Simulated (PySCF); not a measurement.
# Run report: C$_{4}$H$_{7}$N$_{3}$O, NMR shielding calculation

C$_{4}$H$_{7}$N$_{3}$O, computed with GIAO CAM-B3LYP/pcSseg-1 NMR shielding, non-relativistic, IEF-PCM tetrahydrofuran (PySCF 2.14.0).

The geometry comes from this level: GFN2-xTB. Figures and captions count atoms from 1; the log counts them from 0 in places.

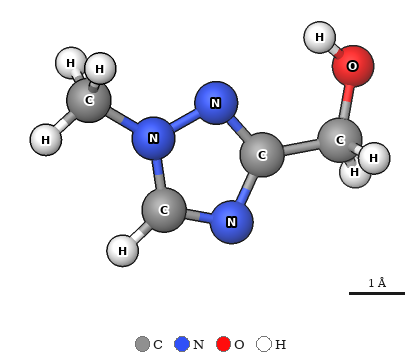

Figure 1. The structure (ball-and-stick view, seen at a tilt). Bond lengths as drawn: C–C 1.49 Å, C–H 1.07 to 1.10 Å, C–N 1.31 to 1.43 Å, C–O 1.40 Å, H–O 0.97 Å and N–N 1.34 Å.

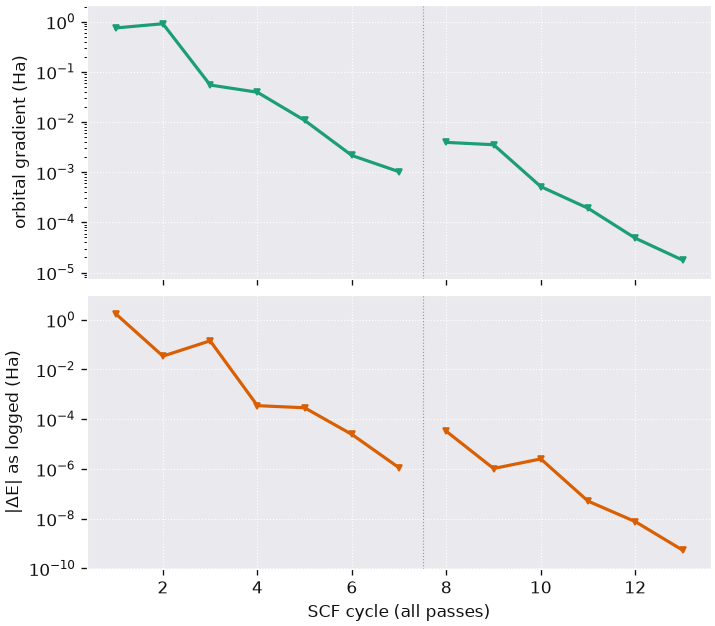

Figure 2. Convergence of the self-consistent field: orbital gradient and size of the energy change against the SCF cycle. The dotted line marks the change from a coarse to the final integration grid. The first 7 cycles use a coarse grid, the final grid takes over at cycle 8, and the field converges after 13 cycles in all.

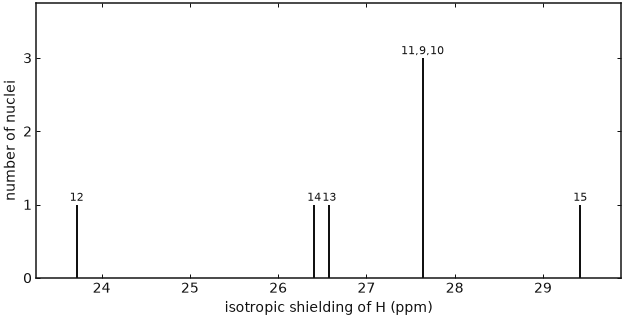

Figure 3. Isotropic shieldings of the hydrogen nuclei in this fixed geometry, labelled by atom number; shielding grows to the right, so chemical shift grows to the left. The least shielded is H12 (23.7 ppm), the most shielded H15 (29.4 ppm).

These pictures come from the run below.

**Input**
```
{"job": {"xc": "CAM-B3LYP", "basis": "pcSseg-1", "solvent": "tetrahydrofuran", "kind": "nmr", "pop": false}, "charge": 0, "multiplicity": 1}
C     -2.202299     0.685640    -0.846142
N     -1.123439     0.121891    -0.090988
C     -1.151103    -0.722368     0.952736
N      0.067491    -1.008068     1.343786
C      0.845774    -0.303256     0.492102
C      2.331850    -0.279755     0.548778
O      2.913008     0.206979    -0.632255
N      0.154483     0.394413    -0.387256
H     -3.146498     0.387575    -0.395297
H     -2.159955     0.332299    -1.878019
H     -2.121608     1.773503    -0.848263
H     -2.051181    -1.100246     1.392218
H      2.708963    -1.292907     0.716053
H      2.635106     0.338134     1.411858
H      2.305646     0.853452    -1.012640
```

The first line tells a small driver script what to run in PySCF; the rest is the geometry in Å.

Launch command:
```bash
OMP_NUM_THREADS=1 python <driver script> task.json out
```

**Log**
```
coarse grid: 12960 points
cycle   1  E = -395.7132099190  dE =  1.749e+00  |g| = 7.482e-01  |ddm| = 3.519e+00
cycle   2  E = -395.6787375796  dE =  3.447e-02  |g| = 9.080e-01  |ddm| = 1.058e+00
cycle   3  E = -395.8212893396  dE = -1.426e-01  |g| = 5.459e-02  |ddm| = 5.577e-01
cycle   4  E = -395.8216398618  dE = -3.505e-04  |g| = 3.918e-02  |ddm| = 6.432e-02
cycle   5  E = -395.8219278890  dE = -2.880e-04  |g| = 1.079e-02  |ddm| = 3.007e-02
cycle   6  E = -395.8219523426  dE = -2.445e-05  |g| = 2.154e-03  |ddm| = 1.023e-02
cycle   7  E = -395.8219534514  dE = -1.109e-06  |g| = 1.022e-03  |ddm| = 2.381e-03
final grid: 126624 points
cycle   8  E = -395.8931046621  dE = -3.255e-05  |g| = 3.927e-03  |ddm| = 1.569e-02
cycle   9  E = -395.8931056967  dE = -1.035e-06  |g| = 3.529e-03  |ddm| = 5.270e-03
cycle  10  E = -395.8931082179  dE = -2.521e-06  |g| = 5.160e-04  |ddm| = 2.202e-03
cycle  11  E = -395.8931082684  dE = -5.047e-08  |g| = 1.914e-04  |ddm| = 4.261e-04
cycle  12  E = -395.8931082760  dE = -7.561e-09  |g| = 4.852e-05  |ddm| = 1.731e-04
cycle  13  E = -395.8931082765  dE = -5.407e-10  |g| = 1.774e-05  |ddm| = 4.727e-05
converged SCF energy = -395.8931082765

GIAO shielding tensors (ppm)
atom      isotropic    diamagn.    paramagn.     s11        s22        s33       span
  0 C      148.224     242.562     -94.339    127.522    131.384    185.766     58.244
  1 N       28.143     334.529    -306.386   -101.476     62.383    123.523    225.000
  2 C       29.302     252.851    -223.549    -42.393     25.908    104.391    146.785
  3 N      -12.506     337.147    -349.653   -176.134    -83.102    221.717    397.851
  4 C       10.738     260.832    -250.094    -63.722      2.607     93.329    157.051
  5 C      120.231     240.640    -120.409     97.836    103.869    158.987     61.151
  6 O      331.504     391.190     -59.685    287.357    314.346    392.810    105.454
  7 N      -53.716     331.759    -385.475   -238.477    -84.826    162.155    400.633
  8 H       27.630      27.812      -0.182     23.011     27.008     32.870      9.858
  9 H       27.661      28.447      -0.786     23.466     25.670     33.845     10.379
 10 H       27.619      28.423      -0.803     23.192     25.970     33.697     10.505
 11 H       23.718      31.584      -7.866     20.513     24.092     26.550      6.037
 12 H       26.581      27.283      -0.702     21.739     26.638     31.364      9.625
 13 H       26.409      27.350      -0.941     21.643     26.525     31.059      9.416
 14 H       29.423      33.788      -4.365     18.346     28.042     41.882     23.536
```

**Key numbers**

- outcome: converged
- total energy: −395.893108 hartree
- HOMO: −8.80 eV
- LUMO: 1.27 eV
- dipole moment: 5.88 D
- isotropic shielding, C: 10.7 to 148.2 ppm
- isotropic shielding, N: −53.7 to 28.1 ppm
- isotropic shielding, O: 331.5 ppm
- isotropic shielding, H: 23.7 to 29.4 ppm
- hardware: 1 CPU thread, shared host
- wall time: 22 s
- peak memory: 0.94 GiB

Hardware used: one thread of AMD EPYC 7B13. The machine was shared with other jobs.
